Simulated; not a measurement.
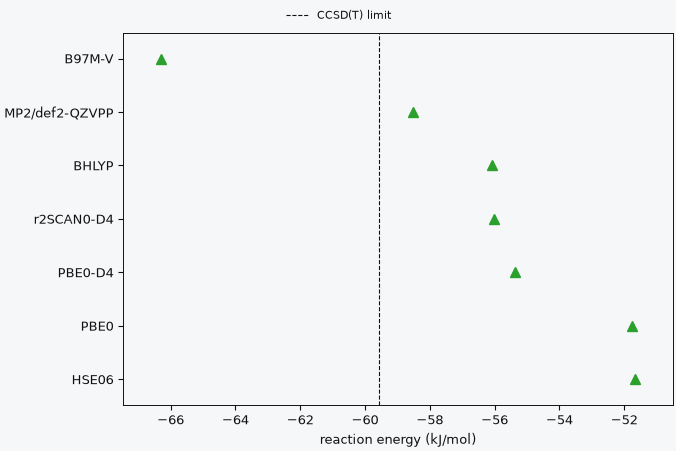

Electronic reaction energy of SnN₂H₄ ([NH2][Sn][NH2]) [singlet] + SiH₄O (O[SiH3]) → SnSiNH₅O ([NH2][Sn][O][SiH3]) [singlet] + NH₃ (N) (SMILES in brackets) at several levels (functionals in def2-TZVPP unless a basis is named), isolated molecules at PBE0-D4 triple-zeta geometries, minima by their frequencies, no zero-point or thermal terms. The line is frozen-core CCSD(T) at the basis limit (MP2 extrapolated from triple and quadruple zeta, plus CCSD(T) less MP2 in a smaller set). No dispersion term is added to BHLYP, PBE0 and HSE06. The distance of MP2/def2-QZVPP to the limit includes basis error. Core potentials past Kr.

> What do zero-point energy and temperature add?

Zero-point change 1.9 kJ/mol; at 298.15 K and 1 bar the CCSD(T) limit plus thermal terms gives an enthalpy of reaction of −56.0 and a free energy of −55.0 kJ/mol (harmonic PBE0-D4 modes, ideal gas).

> Give the values.

```
         level  kJ/mol  less CCSD(T) limit
        B97M-V   −66.3                −6.7
MP2/def2-QZVPP   −58.5                 1.1
         BHLYP   −56.1                 3.5
    r2SCAN0-D4   −56.0                 3.6
       PBE0-D4   −55.4                 4.2
          PBE0   −51.8                 7.8
         HSE06   −51.7                 7.9
 CCSD(T) limit   −59.6                 0.0
```

Known limits of this run: outer-core shells are correlated without core-valence functions, which makes the correlated values less sure; spin-orbit coupling is left out, and with Sn it can shift these values; one conformer of each flexible molecule.
